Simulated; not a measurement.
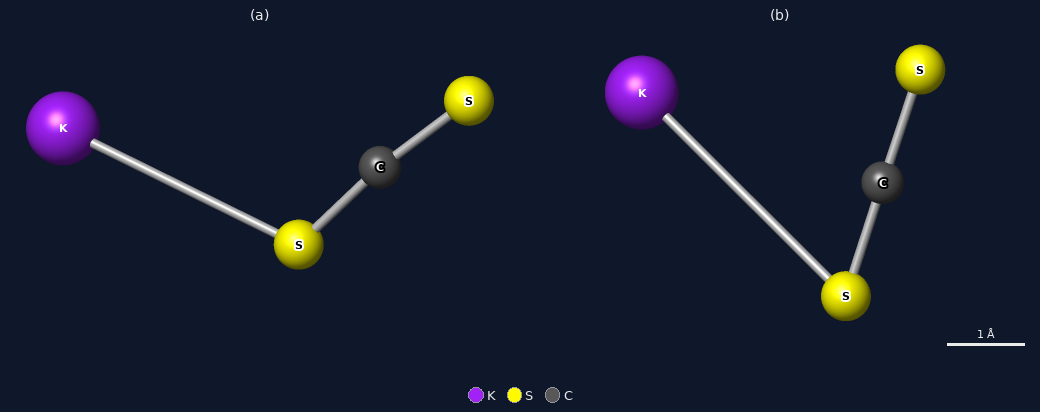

The structure of KCS2 (charge +1) (coarse preliminary run) before (left) and after (right) a relaxation, at one scale.

A ball-and-stick model, seen from a free direction.

These are results of an electronic-structure code, RKS PBE-D4/def2-SVP, not measurements.

The input:
```yaml
crystal:
  periodic: [false, false, false]
  atoms:
    - {symbol: K, position_ang: [-0.047200, -0.047700, -3.557900]}
    - {symbol: S, position_ang: [0.900100, 0.639200, 2.292900]}
    - {symbol: C, position_ang: [0.031900, 0.065400, 1.157200]}
    - {symbol: S, position_ang: [-0.884900, -0.656900, 0.107800]}
basis:
  gaussian: {orbitals: def2-SVP}
total_charge: 1
hamiltonian: {xc: pbe, dispersion: d4}
relax: {f_tol: 0.03, max_steps: 250}
```

Launched with:
```bash
dft run in.yaml --threads 2 --pin off --events-out ev --progress --plain --max-ram 5222MiB
```

Question: Describe what moved and what it gained.

Answer: After 13 accepted moves (15 points after the start) the energy has fallen by 1.90 kcal/mol. Largest force component: 0.69 eV/Å at the start, 0.013 eV/Å at the end. The line search rejected the trial steps at points 9, 12 of the run, counted from 0. S2 moves most after the best rigid fit: 1.09 Å. By element the largest moves are S 1.09 Å, K 0.98 Å, C 0.33 Å. Among the contacts that change: K1–S4 3.809 → 4.061 Å, S2–C3 1.540 → 1.573 Å, C3–S4 1.570 → 1.574 Å. Bond angles that change, for instance: S2–C3–S4 173.5° → 179.5°. The run took 22 s on 2 threads of Arm Neoverse V1 (shared host).

Limits of the set-up: the start holds two separate molecules, 3.8 Å apart at their closest, whose relative position is a soft coordinate.
